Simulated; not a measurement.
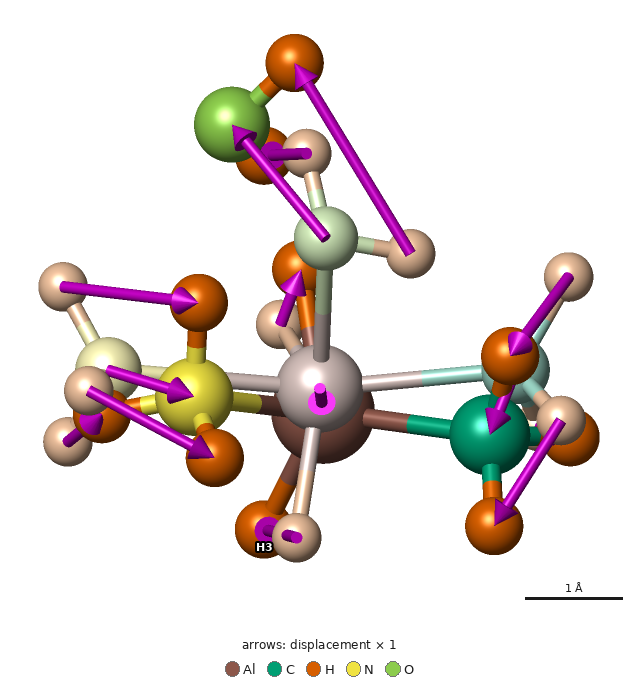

A relaxation of CH₁₀AlNO (started from a transition state, displaced along its imaginary mode). The starting structure is drawn faded, the final one solid; purple arrows show the displacements, at their true length. The two geometries are superimposed by the best rigid fit.

The picture is a ball-and-stick view, seen from a free direction.

Theory: RKS PBE0-D4/def2-TZVP. (force threshold 0.005 eV/Å; at most 200 steps)

Question: Describe the change and its energy.

Answer: An H atom moves most after the best rigid fit: 2.31 Å. By element the largest moves are H 2.31 Å, O 1.65 Å, N 1.03 Å, C 0.75 Å, Al 0.61 Å. Among the contacts that change: Al–H 2.089 → 3.998 Å, Al–O 2.130 → 3.411 Å, Al–N 2.250 → 2.040 Å, Al–C 2.034 → 1.972 Å. Bonds break, among them: Al–O (2.13 → 3.41 Å). Among the angles between lasting bonds that change: C–Al–N 159.3° → 102.8°, H–Al–N 82.8° → 102.2°, C–Al–H 102.5° → 119.5°. After 45 accepted moves (50 points after the start) the energy has fallen by 96.5 kJ/mol. Largest force component: 3.1 eV/Å at the start, 0.0044 eV/Å at the end. The line search rejected the trial steps at points 19, 23, 28, 31, 49 of the run, counted from 0. The forces were under the threshold at step 47 (counted from 0), but the run went on from there. Cost: 81 s on 8 threads of Arm Neoverse V1 (shared host).
